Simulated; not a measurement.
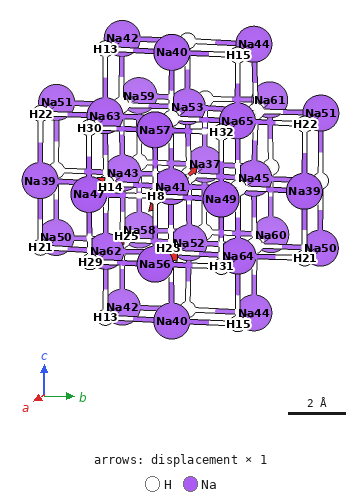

This is a relaxation of a defect cell of composition H33Na32 (cell charge −1). The starting structure is drawn; red arrows show the displacements, at their true length.

The picture is a ball-and-stick view of the atoms within 5.8 Å of the atom that moves most (axes of the cell of the calculation (origin shifted)), seen slightly off an axis.

Level of theory: DFT, PBEsol, PAW, plane waves. Set-up: plane-wave cutoff 420 eV; k-point mesh 1 × 1 × 1; mesh shifted by (0.25, 0.25, 0.25); no spin polarisation; atoms relaxed in a fixed cell; force threshold 0.03 eV/Å; at most 80 steps.

Q: Which element moves most?

A: Hydrogen: up to 1.62 Å, against 0.10 Å for sodium.

Q: Describe the change and its energy.

A: An H atom moves most: 1.62 Å along [0 −1 −1]. By element the largest moves are H 1.62 Å, Na 0.10 Å. The cell doesn't change. Some distances before and after: H–Na 3.595 → 2.040 Å, H–Na 1.275 → 2.018 Å, H–Na 2.710 → 2.035 Å, H–Na 2.663 → 2.034 Å. New bonds form: H–Na (2.66 → 2.03 Å), H–Na (2.71 → 2.03 Å), H–Na (3.60 → 2.04 Å). Among the angles between lasting bonds that change: H–Na–H 179.3° → 126.0°, H–Na–H 88.3° → 125.8°, H–Na–H 89.3° → 125.5°. Over 13 geometry steps the energy falls by 3.888 eV per cell of the calculation. The largest force component goes from 9 to 0.0098 eV/Å.

Limits of the set-up: the cell is charged, on a uniform background, and energies carry no finite-size correction.

The PBEsol relaxation behind this (65 atoms in its input) took 69 s (wall time) on 7 threads of Arm Neoverse V2. Launch command: `dft run in.yaml --threads 7 --pin off --max-ram 13300MiB --runs-dir r --events-out ev --progress --plain`. The host was shared, and the program was a development build.
